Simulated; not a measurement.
# Stretching a chain: zigzag Fe chain

Runs of a zigzag Fe chain, by PBE; each point is a run of its own.

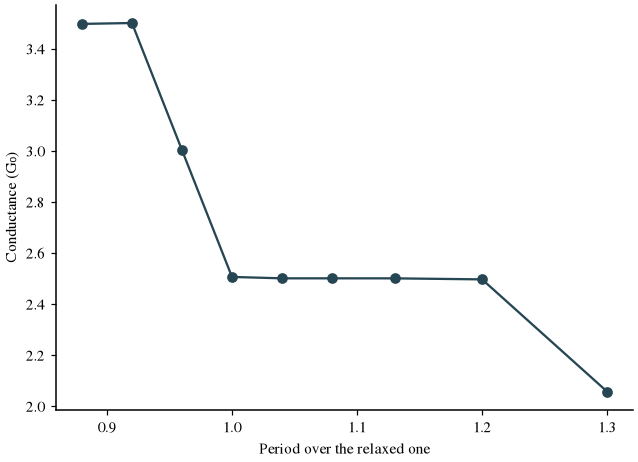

At the relaxed period the conductance is 2.51 G₀; squeezed to 0.88 of it the chain has 3.50 and drawn out to 1.30 it has 2.06. The atoms stay evenly spaced along the axis here, where a real chain might bend, pair up or break. The values count the open channels of a perfect chain, without contacts. Thermal smearing or an odd number of channels over both spins keeps some of them from being whole numbers.

| Period over the relaxed one | Conductance (G₀) |
| --- | --- |
| 0.88 | 3.50 |
| 0.92 | 3.50 |
| 0.96 | 3.00 |
| 1 | 2.51 |
| 1.04 | 2.50 |
| 1.08 | 2.50 |
| 1.13 | 2.50 |
| 1.2 | 2.50 |
| 1.3 | 2.06 |

Unless a measurement is named, the values are calculated.

Wall times in the study that this comes from, which may hold more runs than are used here (SCF and transmission, PBE, spin-polarised, Fe, 2 atoms, cutoff 420 eV), all on 4 threads of Arm Neoverse V2, shared host:

| k-mesh | wall time |
| --- | --- |
| 1×1×36 | 72 s |
| 1×1×35 | 67 s |
| 1×1×33 | 60 s |
| 1×1×32 | 73 s |
| 1×1×31 | 70 s |
| 1×1×30 | 66 s |
| 1×1×29 | 51 s |
| 1×1×27 | 55 s |
| 1×1×25 | 65 s |
